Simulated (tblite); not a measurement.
# C₂H₆Al (charge +1): geometry relaxation

- system: C₂H₆Al, charge +1
- method: GFN2-xTB, R-SCC (tblite 0.8.0)

The geometry comes from this level: GFN2-xTB.

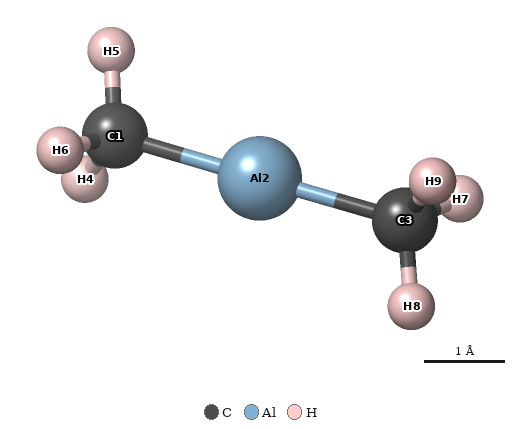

*The input geometry (ball-and-stick view, seen at a tilt; atoms are numbered from 1 in the order of the input). Sticks mark near contacts.*

### The input (script.py)
```python
import json
import numpy as np
from tblite.interface import Calculator
from tblite.interface import symbols_to_numbers
from scipy.optimize import minimize

symbols = list(map(str, np.loadtxt("start.xyz", skiprows=2, usecols=0, dtype=str, ndmin=1)))
numbers = np.array(symbols_to_numbers(symbols))
positions = np.loadtxt("start.xyz", skiprows=2, usecols=(1, 2, 3), ndmin=2) / 0.5291772

calculator = Calculator("GFN2-xTB", numbers, positions, charge=1, uhf=0)
calculator.set("verbosity", 0)
calculator.set("accuracy", 0.01)
last, frames, energies, grads = [None], [], [], []

def fun(x):
    calculator.update(x.reshape(-1, 3))
    last[0] = calculator.singlepoint(last[0])
    return float(last[0].get('energy')), last[0].get('gradient').ravel()

def show(x):
    e, g = fun(x)
    frames.append(x.reshape(-1, 3).tolist())
    energies.append(e)
    grads.append(g.reshape(-1, 3).tolist())
    print(f"{len(energies) - 1:4d} {e:16.9f} {np.abs(g).max():12.3e} {np.linalg.norm(g):12.3e}")

print("step      energy/Eh       max grad     grad norm")
show(positions.ravel())
opt = minimize(fun, positions.ravel(), jac=True, method="BFGS", callback=show, options={"gtol": 3e-05, "maxiter": 500})
print("converged:", opt.success, "-", opt.message)
fun(opt.x)
result = last[0]
final = opt.x.reshape(-1, 3)
print("final geometry (angstrom)")
for s, p in zip(symbols, final * 0.529177210903):
    print(f"{s:<2} {p[0]:12.6f} {p[1]:12.6f} {p[2]:12.6f}")
print(f"Energy: {result.get('energy'):.8f} Eh")
eps = np.atleast_2d(result.get("orbital-energies")) * 27.211386
occ = np.atleast_2d(result.get("orbital-occupations"))
filled = occ.sum(axis=0) if eps.shape[0] == 1 else occ[0]
homo = np.nonzero(filled > 0.5)[0].max()
print(f"HOMO {eps[0, homo]:.4f} eV")
if homo + 1 < eps.shape[1]:
    print(f"LUMO {eps[0, homo + 1]:.4f} eV, gap {eps[0, homo + 1] - eps[0, homo]:.4f} eV")
mu = result.get("dipole") * 2.541746
print(f"dipole: {np.linalg.norm(mu):.4f} D, components " + " ".join(f"{c:.4f}" for c in mu))
q = result.get("charges")
print("Charges:", " ".join(f"{s}{i + 1}={c:+.4f}" for i, (s, c) in enumerate(zip(symbols, q))))
out = {k: np.asarray(result.get(k)).tolist() for k in ("energy", "gradient", "charges", "dipole", "orbital-energies", "orbital-occupations")}
out.update(symbols=symbols, positions=(positions * 0.529177210903).tolist(), final=final.tolist(), frames=frames, step_energies=energies, grads=grads, success=bool(opt.success))
json.dump(out, open("results.json", "w"))
```

### File start.xyz
```
9

C     -0.941550     1.347850    -1.068930
Al    -0.004230     0.001760     0.006320
C      0.939420    -1.347420     1.071890
H     -1.889880     0.953690    -1.469360
H     -0.326200     1.667250    -1.925790
H     -1.178490     2.246590    -0.476510
H      1.248000    -2.200620     0.446120
H      0.304980    -1.741360     1.882450
H      1.847950    -0.927740     1.533820
```

Hardware: 1 thread of Intel Xeon @ 2.70GHz, 189 GiB of memory available, shared host.

Command:
```bash
python script.py
```

### Log
```
step      energy/Eh       max grad     grad norm
   0     -7.951938499    1.053e-04    3.213e-04
   1     -7.951938596    9.707e-05    2.888e-04
   2     -7.951938776    9.037e-05    2.681e-04
   3     -7.951939096    1.085e-04    2.997e-04
   4     -7.951939599    2.033e-04    4.446e-04
   5     -7.951940090    2.675e-04    6.161e-04
   6     -7.951940457    3.183e-04    6.156e-04
   7     -7.951941032    3.399e-04    5.172e-04
   8     -7.951941654    2.936e-04    4.722e-04
   9     -7.951942045    2.116e-04    5.167e-04
  10     -7.951942530    2.255e-04    5.266e-04
  11     -7.951942883    1.656e-04    3.985e-04
  12     -7.951943090    1.028e-04    2.066e-04
  13     -7.951943154    4.928e-05    1.336e-04
  14     -7.951943180    5.717e-05    1.135e-04
  15     -7.951943200    4.384e-05    9.264e-05
  16     -7.951943217    3.233e-05    7.346e-05
  17     -7.951943228    3.201e-05    6.109e-05
  18     -7.951943233    2.159e-05    5.099e-05
converged: True - Optimization terminated successfully.
final geometry (angstrom)
C     -0.940585     1.347749    -1.070504
Al     0.000132    -0.000012    -0.000128
C      0.940602    -1.347785     1.070465
H     -1.890868     0.953358    -1.465855
H     -0.331926     1.672905    -1.929943
H     -1.175195     2.242616    -0.471309
H      1.251793    -2.205150     0.451664
H      0.299443    -1.735898     1.878641
H      1.846605    -0.927784     1.536979
Energy: -7.95194323 Eh
HOMO -16.0447 eV
LUMO -12.4209 eV, gap 3.6238 eV
dipole: 0.0004 D, components 0.0003 0.0001 -0.0002
Charges: C1=-0.2116 Al2=+0.3975 C3=-0.2116 H4=+0.1709 H5=+0.1709 H6=+0.1709 H7=+0.1709 H8=+0.1709 H9=+0.1709
```

### Trajectory as extended XYZ (Å, eV, eV/Å), 19 frames, from step=0 to step=18
```
9
Properties=species:S:1:pos:R:3:forces:R:3 step=0 energy=-216.38327
C    -0.9415    1.3478   -1.0689   -0.0029   0.0029  -0.0030
Al   -0.0042    0.0018    0.0063   -0.0022  -0.0004  -0.0054
C     0.9394   -1.3474    1.0719    0.0027   0.0012   0.0008
H    -1.8899    0.9537   -1.4694    0.0029  -0.0008   0.0045
H    -0.3262    1.6672   -1.9258   -0.0025   0.0038  -0.0037
H    -1.1785    2.2466   -0.4765    0.0028  -0.0045   0.0041
H     1.2480   -2.2006    0.4461    0.0036  -0.0049   0.0032
H     0.3050   -1.7414    1.8824   -0.0030   0.0045  -0.0028
H     1.8479   -0.9277    1.5338   -0.0014  -0.0019   0.0024
9
Properties=species:S:1:pos:R:3:forces:R:3 step=1 energy=-216.38327
C    -0.9416    1.3479   -1.0690   -0.0008   0.0023  -0.0027
Al   -0.0043    0.0018    0.0063   -0.0015  -0.0008  -0.0050
C     0.9395   -1.3474    1.0719    0.0018   0.0004  -0.0006
H    -1.8899    0.9537   -1.4693    0.0012  -0.0012   0.0037
H    -0.3262    1.6673   -1.9258   -0.0028   0.0038  -0.0035
H    -1.1785    2.2465   -0.4765    0.0024  -0.0036   0.0044
H     1.2480   -2.2007    0.4461    0.0033  -0.0040   0.0037
H     0.3049   -1.7413    1.8824   -0.0031   0.0044  -0.0027
H     1.8479   -0.9278    1.5338   -0.0006  -0.0014   0.0028
9
Properties=species:S:1:pos:R:3:forces:R:3 step=2 energy=-216.38328
C    -0.9416    1.3479   -1.0690    0.0019   0.0012  -0.0020
Al   -0.0043    0.0017    0.0061   -0.0001  -0.0015  -0.0042
C     0.9395   -1.3474    1.0719    0.0006  -0.0004  -0.0024
H    -1.8898    0.9537   -1.4692   -0.0010  -0.0015   0.0025
H    -0.3263    1.6674   -1.9259   -0.0032   0.0039  -0.0034
H    -1.1784    2.2464   -0.4764    0.0019  -0.0022   0.0046
H     1.2481   -2.2008    0.4462    0.0028  -0.0029   0.0043
H     0.3049   -1.7412    1.8824   -0.0032   0.0043  -0.0025
H     1.8479   -0.9278    1.5339    0.0003  -0.0008   0.0031
9
Properties=species:S:1:pos:R:3:forces:R:3 step=3 energy=-216.38329
C    -0.9416    1.3480   -1.0692    0.0056  -0.0009  -0.0006
Al   -0.0044    0.0017    0.0059    0.0025  -0.0028  -0.0029
C     0.9396   -1.3474    1.0718   -0.0013  -0.0014  -0.0046
H    -1.8898    0.9536   -1.4690   -0.0043  -0.0018   0.0006
H    -0.3264    1.6676   -1.9261   -0.0036   0.0041  -0.0031
H    -1.1783    2.2463   -0.4761    0.0012  -0.0002   0.0047
H     1.2483   -2.2010    0.4464    0.0021  -0.0012   0.0049
H     0.3047   -1.7410    1.8822   -0.0033   0.0039  -0.0022
H     1.8479   -0.9279    1.5340    0.0012   0.0002   0.0032
9
Properties=species:S:1:pos:R:3:forces:R:3 step=4 energy=-216.38330
C    -0.9416    1.3482   -1.0694    0.0105  -0.0046   0.0020
Al   -0.0044    0.0016    0.0053    0.0074  -0.0048  -0.0006
C     0.9397   -1.3473    1.0717   -0.0038  -0.0027  -0.0073
H    -1.8897    0.9535   -1.4687   -0.0088  -0.0016  -0.0023
H    -0.3268    1.6680   -1.9265   -0.0045   0.0044  -0.0026
H    -1.1780    2.2459   -0.4756    0.0001   0.0028   0.0043
H     1.2486   -2.2014    0.4469    0.0008   0.0014   0.0056
H     0.3044   -1.7405    1.8819   -0.0036   0.0032  -0.0019
H     1.8478   -0.9280    1.5344    0.0020   0.0018   0.0028
9
Properties=species:S:1:pos:R:3:forces:R:3 step=5 energy=-216.38331
C    -0.9416    1.3485   -1.0698    0.0138  -0.0088   0.0051
Al   -0.0045    0.0013    0.0045    0.0137  -0.0065   0.0019
C     0.9400   -1.3473    1.0715   -0.0059  -0.0038  -0.0084
H    -1.8897    0.9532   -1.4681   -0.0123  -0.0004  -0.0052
H    -0.3273    1.6688   -1.9272   -0.0057   0.0046  -0.0015
H    -1.1776    2.2454   -0.4748   -0.0009   0.0053   0.0026
H     1.2492   -2.2020    0.4476   -0.0007   0.0038   0.0056
H     0.3038   -1.7397    1.8814   -0.0038   0.0021  -0.0016
H     1.8478   -0.9282    1.5349    0.0018   0.0036   0.0015
9
Properties=species:S:1:pos:R:3:forces:R:3 step=6 energy=-216.38332
C    -0.9414    1.3486   -1.0700    0.0121  -0.0100   0.0062
Al   -0.0044    0.0011    0.0040    0.0164  -0.0061   0.0022
C     0.9401   -1.3473    1.0713   -0.0055  -0.0037  -0.0066
H    -1.8898    0.9531   -1.4678   -0.0113   0.0012  -0.0055
H    -0.3278    1.6693   -1.9277   -0.0063   0.0043  -0.0003
H    -1.1773    2.2450   -0.4742   -0.0008   0.0048   0.0006
H     1.2496   -2.2025    0.4482   -0.0012   0.0040   0.0046
H     0.3033   -1.7391    1.8811   -0.0040   0.0013  -0.0014
H     1.8477   -0.9283    1.5352    0.0006   0.0042   0.0001
9
Properties=species:S:1:pos:R:3:forces:R:3 step=7 energy=-216.38334
C    -0.9412    1.3486   -1.0703    0.0061  -0.0094   0.0061
Al   -0.0040    0.0007    0.0032    0.0175  -0.0036   0.0011
C     0.9402   -1.3473    1.0709   -0.0032  -0.0029  -0.0016
H    -1.8900    0.9529   -1.4673   -0.0065   0.0039  -0.0041
H    -0.3285    1.6702   -1.9283   -0.0068   0.0031   0.0019
H    -1.1769    2.2446   -0.4734    0.0002   0.0018  -0.0026
H     1.2501   -2.2030    0.4490   -0.0014   0.0026   0.0023
H     0.3026   -1.7382    1.8805   -0.0041   0.0002  -0.0012
H     1.8476   -0.9284    1.5357   -0.0018   0.0044  -0.0020
9
Properties=species:S:1:pos:R:3:forces:R:3 step=8 energy=-216.38336
C    -0.9408    1.3485   -1.0704   -0.0040  -0.0059   0.0040
Al   -0.0033    0.0002    0.0023    0.0151   0.0016  -0.0021
C     0.9403   -1.3474    1.0706    0.0011  -0.0015   0.0059
H    -1.8903    0.9528   -1.4669    0.0022   0.0068  -0.0005
H    -0.3294    1.6712   -1.9290   -0.0068   0.0009   0.0046
H    -1.1764    2.2441   -0.4726    0.0019  -0.0038  -0.0062
H     1.2507   -2.2037    0.4500   -0.0008  -0.0007  -0.0012
H     0.3018   -1.7373    1.8799   -0.0041  -0.0013  -0.0006
H     1.8474   -0.9285    1.5362   -0.0044   0.0039  -0.0040
9
Properties=species:S:1:pos:R:3:forces:R:3 step=9 energy=-216.38337
C    -0.9406    1.3482   -1.0704   -0.0092  -0.0024   0.0016
Al   -0.0026   -0.0001    0.0019    0.0109   0.0052  -0.0046
C     0.9403   -1.3474    1.0704    0.0034  -0.0007   0.0091
H    -1.8904    0.9529   -1.4667    0.0067   0.0071   0.0020
H    -0.3300    1.6717   -1.9293   -0.0058  -0.0007   0.0055
H    -1.1762    2.2439   -0.4723    0.0029  -0.0068  -0.0068
H     1.2510   -2.2039    0.4504   -0.0002  -0.0031  -0.0029
H     0.3013   -1.7368    1.8796   -0.0040  -0.0019   0.0000
H     1.8472   -0.9284    1.5364   -0.0048   0.0033  -0.0039
9
Properties=species:S:1:pos:R:3:forces:R:3 step=10 energy=-216.38338
C    -0.9404    1.3479   -1.0703   -0.0116   0.0020  -0.0016
Al   -0.0016   -0.0003    0.0014    0.0043   0.0084  -0.0068
C     0.9404   -1.3476    1.0704    0.0046  -0.0002   0.0093
H    -1.8906    0.9531   -1.4665    0.0089   0.0054   0.0041
H    -0.3307    1.6722   -1.9295   -0.0034  -0.0024   0.0050
H    -1.1759    2.2435   -0.4720    0.0032  -0.0082  -0.0050
H     1.2512   -2.2042    0.4509    0.0006  -0.0051  -0.0038
H     0.3007   -1.7364    1.8793   -0.0034  -0.0025   0.0009
H     1.8470   -0.9283    1.5365   -0.0032   0.0026  -0.0022
9
Properties=species:S:1:pos:R:3:forces:R:3 step=11 energy=-216.38339
C    -0.9404    1.3477   -1.0702   -0.0085   0.0039  -0.0031
Al   -0.0008   -0.0003    0.0009    0.0000   0.0082  -0.0065
C     0.9405   -1.3477    1.0704    0.0033  -0.0002   0.0058
H    -1.8907    0.9533   -1.4664    0.0059   0.0022   0.0039
H    -0.3314    1.6726   -1.9296   -0.0007  -0.0030   0.0029
H    -1.1757    2.2432   -0.4719    0.0024  -0.0060  -0.0016
H     1.2514   -2.2045    0.4512    0.0008  -0.0047  -0.0030
H     0.3002   -1.7361    1.8790   -0.0024  -0.0026   0.0014
H     1.8468   -0.9281    1.5366   -0.0007   0.0022   0.0001
9
Properties=species:S:1:pos:R:3:forces:R:3 step=12 energy=-216.38340
C    -0.9405    1.3476   -1.0703   -0.0029   0.0031  -0.0025
Al   -0.0003   -0.0003    0.0004   -0.0007   0.0053  -0.0039
C     0.9405   -1.3478    1.0705    0.0008  -0.0004   0.0010
H    -1.8906    0.9534   -1.4662    0.0004  -0.0006   0.0019
H    -0.3318    1.6729   -1.9297    0.0013  -0.0026   0.0004
H    -1.1754    2.2428   -0.4718    0.0009  -0.0018   0.0016
H     1.2516   -2.2048    0.4514    0.0003  -0.0025  -0.0012
H     0.2998   -1.7359    1.8788   -0.0012  -0.0023   0.0011
H     1.8467   -0.9280    1.5367    0.0010   0.0019   0.0016
9
Properties=species:S:1:pos:R:3:forces:R:3 step=13 energy=-216.38340
C    -0.9405    1.3476   -1.0704    0.0001   0.0014  -0.0013
Al   -0.0002   -0.0002    0.0001    0.0007   0.0025  -0.0016
C     0.9406   -1.3478    1.0705   -0.0006  -0.0004  -0.0010
H    -1.8906    0.9534   -1.4660   -0.0025  -0.0013   0.0005
H    -0.3320    1.6730   -1.9298    0.0018  -0.0019  -0.0009
H    -1.1753    2.2427   -0.4716    0.0001   0.0006   0.0024
H     1.2517   -2.2050    0.4516   -0.0002  -0.0007  -0.0001
H     0.2996   -1.7358    1.8788   -0.0005  -0.0019   0.0004
H     1.8467   -0.9280    1.5368    0.0009   0.0017   0.0016
9
Properties=species:S:1:pos:R:3:forces:R:3 step=14 energy=-216.38340
C    -0.9405    1.3477   -1.0704    0.0008   0.0004  -0.0005
Al   -0.0002   -0.0002    0.0000    0.0018   0.0009  -0.0003
C     0.9406   -1.3478    1.0705   -0.0008  -0.0002  -0.0012
H    -1.8906    0.9534   -1.4660   -0.0029  -0.0010   0.0000
H    -0.3320    1.6730   -1.9298    0.0016  -0.0014  -0.0013
H    -1.1753    2.2426   -0.4715   -0.0001   0.0013   0.0021
H     1.2518   -2.2051    0.4516   -0.0004   0.0002   0.0003
H     0.2995   -1.7357    1.8787    0.0000  -0.0015  -0.0002
H     1.8467   -0.9280    1.5369    0.0001   0.0013   0.0010
9
Properties=species:S:1:pos:R:3:forces:R:3 step=15 energy=-216.38340
C    -0.9405    1.3477   -1.0705    0.0005  -0.0002   0.0000
Al   -0.0001   -0.0001   -0.0001    0.0022  -0.0002   0.0006
C     0.9406   -1.3478    1.0705   -0.0006   0.0002  -0.0007
H    -1.8907    0.9534   -1.4659   -0.0022  -0.0004   0.0000
H    -0.3320    1.6730   -1.9299    0.0011  -0.0010  -0.0013
H    -1.1752    2.2426   -0.4714   -0.0001   0.0012   0.0013
H     1.2518   -2.2052    0.4516   -0.0004   0.0008   0.0005
H     0.2995   -1.7357    1.8787    0.0005  -0.0010  -0.0009
H     1.8467   -0.9279    1.5369   -0.0009   0.0007   0.0004
9
Properties=species:S:1:pos:R:3:forces:R:3 step=16 energy=-216.38340
C    -0.9406    1.3478   -1.0705   -0.0001  -0.0004   0.0003
Al    0.0000   -0.0001   -0.0001    0.0016  -0.0008   0.0009
C     0.9406   -1.3478    1.0705   -0.0001   0.0005   0.0000
H    -1.8908    0.9533   -1.4659   -0.0008   0.0003   0.0004
H    -0.3320    1.6730   -1.9299    0.0004  -0.0007  -0.0010
H    -1.1752    2.2426   -0.4713    0.0002   0.0006   0.0003
H     1.2518   -2.2052    0.4517   -0.0002   0.0010   0.0005
H     0.2994   -1.7358    1.8787    0.0008  -0.0006  -0.0013
H     1.8467   -0.9278    1.5370   -0.0017   0.0000  -0.0001
9
Properties=species:S:1:pos:R:3:forces:R:3 step=17 energy=-216.38340
C    -0.9406    1.3478   -1.0705   -0.0004  -0.0002   0.0002
Al    0.0001    0.0000   -0.0001    0.0005  -0.0006   0.0007
C     0.9406   -1.3478    1.0705    0.0001   0.0006   0.0003
H    -1.8908    0.9533   -1.4659    0.0003   0.0006   0.0008
H    -0.3319    1.6729   -1.9299   -0.0001  -0.0006  -0.0006
H    -1.1752    2.2426   -0.4713    0.0004  -0.0001  -0.0003
H     1.2518   -2.2052    0.4517    0.0001   0.0009   0.0003
H     0.2994   -1.7358    1.8787    0.0007  -0.0003  -0.0013
H     1.8466   -0.9278    1.5370   -0.0016  -0.0003   0.0000
9
Properties=species:S:1:pos:R:3:forces:R:3 step=18 energy=-216.38340
C    -0.9406    1.3478   -1.0705   -0.0002  -0.0001   0.0001
Al    0.0001    0.0000   -0.0001   -0.0004  -0.0002   0.0002
C     0.9406   -1.3478    1.0705    0.0001   0.0005   0.0001
H    -1.8909    0.9534   -1.4659    0.0006   0.0006   0.0010
H    -0.3319    1.6729   -1.9299   -0.0004  -0.0007  -0.0003
H    -1.1752    2.2426   -0.4713    0.0006  -0.0003  -0.0006
H     1.2518   -2.2052    0.4517    0.0004   0.0006   0.0000
H     0.2994   -1.7359    1.8786    0.0004  -0.0003  -0.0009
H     1.8466   -0.9278    1.5370   -0.0011  -0.0003   0.0003
```

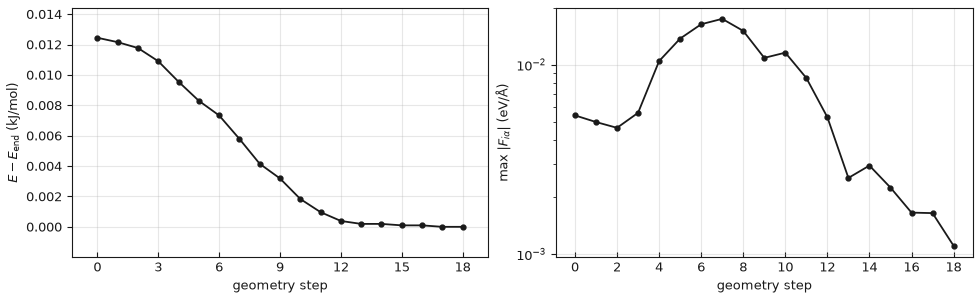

*Progress of the relaxation, step by step (steps are counted from 0).*

The energy falls by 0.01 kJ/mol in 18 geometry steps. Largest force component: 0.0054 eV/Å at the start, 0.0011 eV/Å at the end. The largest moves after the best rigid fit, 0.009 Å, are those of H5 and H8. Largest moves by element: H 0.009 Å, Al 0.008 Å, C 0.002 Å. (Atoms are counted from 1 in the order of the input.)

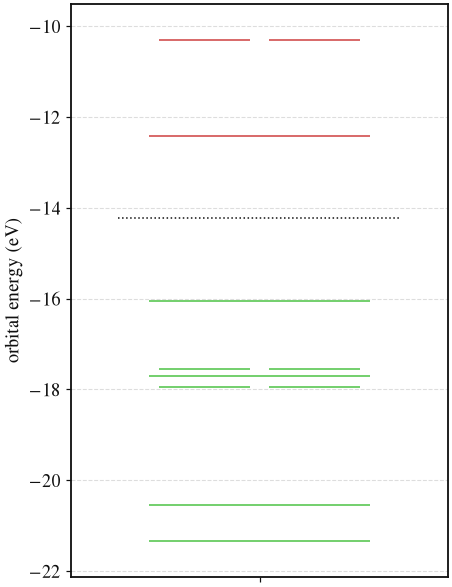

*Orbital energies near the frontier; the dotted line parts filled from empty levels, and levels within 0.02 eV of each other stand side by side.*

Highest filled −16.04 eV, lowest empty −12.42 eV, 3.62 eV apart.

### Key numbers

```json
{"quantity": "outcome", "value": "converged"}
{"quantity": "total energy", "value": "−7.951943 hartree"}
{"quantity": "basis functions", "value": "23"}
{"quantity": "largest force", "value": "0.001 eV/Å"}
{"quantity": "HOMO", "value": "−16.04 eV"}
{"quantity": "LUMO", "value": "−12.42 eV"}
{"quantity": "wall time", "value": "1 s"}
{"quantity": "peak memory", "value": "0.081 GiB"}
```
